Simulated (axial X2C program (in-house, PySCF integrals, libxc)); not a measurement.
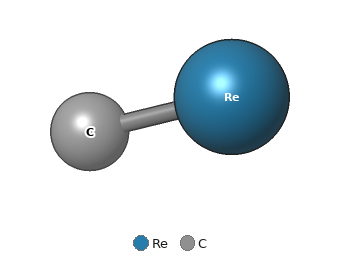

**Figure 1.** The molecule at the reference distance of 1.664 Å.

# Relativistic diatomic calculation for ReC⁺

- system: ReC⁺, single determinant with M_S = 1 and |Λ| = 0.
- method: BHandHLYP, spin-free X2C-1e, Re dyall-cv3z, C dyall-v3z (cores contracted) (axial X2C program (in-house, PySCF integrals, libxc))

Results in brief:

```
                    quantity                                                                 value
                     outcome                                                             converged
              bond length rₑ                                                               1.659 Å
                          ωₑ                                                             1017 cm⁻¹
       energy at the minimum                                                  −16731.29284 hartree
   depth below the fragments                                                               3.88 eV
largest ⟨S²⟩ along the curve                                                                  3.16
                    hardware  1 thread of Arm Neoverse V1, 24 GiB of memory available, shared host
                   wall time                                                                  15 s
                 peak memory                                                               0.7 GiB
```

Notes:

⟨S²⟩ reaches 3.16 where a pure state of this multiplicity has 2.00, so the determinant is spin-contaminated. Limits: 5 of the 10 points asked for were kept.

Input:
```
{"zs": [75, 6], "q": 1, "bas": ["dyall-cv3z", "dyall-v3z"], "levels": ["PBE0", "HF", "BHandHLYP"], "cc": true, "r0": 1.86, "thr": -2.0, "nmax": 90, "npts": 10, "nst": 2, "ntry": 6}
```

The line is the task of a batch: nuclear charges, charge, bases, the levels to run, a first guess of the distance and further settings. This report covers BHandHLYP without spin-orbit coupling. The log is that of the reference distance 1.664 Å.

The run was one of a batch that the task file lists, launched with:
```bash
python <driver script> task.json out
```

Output:
```
spin-free X2C-1e  BHandHLYP
basis functions 227  fitting functions 1148  grid points 5073
iter        total energy     max residual
   1     -16731.288333394     3.74e-01
   2     -16731.292366507     8.86e-03
   3     -16731.292472025     5.11e-02
   4     -16731.292762596     5.86e-03
   5     -16731.292784357     1.15e-03
   6     -16731.292812872     2.84e-03
   7     -16731.292826143     1.40e-03
   8     -16731.292828767     2.29e-04
   9     -16731.292830059     2.14e-04
  10     -16731.292830477     1.55e-04
  11     -16731.292830528     3.10e-05
  12     -16731.292830553     4.37e-05
  13     -16731.292830556     1.83e-05
converged
one-electron -23217.41737857  Coulomb 6684.80273344  exact exchange -168.19347727  xc functional -173.59152601  nuclear repulsion 143.10681786
```

The points of the curve:

| R (Å) | E (hartree) | dipole (D; origin at the first atom, positive when the second is positive) | highest filled (eV) | lowest empty (eV) |
| --- | --- | --- | --- | --- |
| 1.564 | −16731.284086 | −2.26 | −15.57 | −9.45 |
| 1.614 | −16731.291106 | −2.14 | −15.44 | −9.49 |
| 1.664 | −16731.292831 | −2.00 | −15.33 | −9.52 |
| 1.722 | −16731.290076 | −1.83 | −15.25 | −9.55 |
| 1.780 | −16731.283937 | −1.68 | −15.21 | −9.57 |

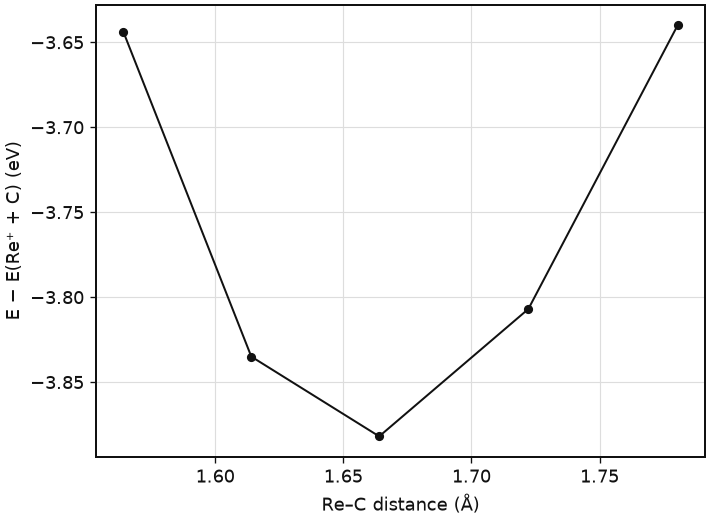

**Figure 2.** Energy at 5 bond lengths, for one set of occupations held fixed; the line joins the points. A polynomial of degree 3 through 5 points gives rₑ = 1.659 Å, ωₑ = 1017 cm⁻¹ and Bₑ = 0.5434 cm⁻¹. The minimum lies 3.88 eV below Re⁺ + C, each computed as one determinant at the same level.

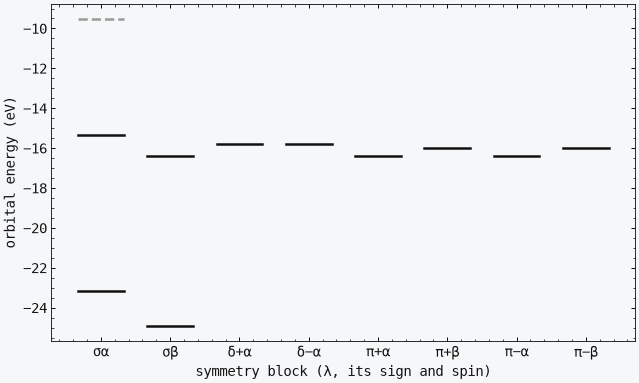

**Figure 3.** Orbital energies near the frontier at 1.66 Å, filled (solid) and empty (dashed); a label such as π−α means λ = −1 and α spin. The highest filled orbital (σα; 49 % Re d, 26 % Re s) lies at −15.33 eV, the lowest empty one (σα; 34 % C p, 33 % Re s) at −9.52 eV.
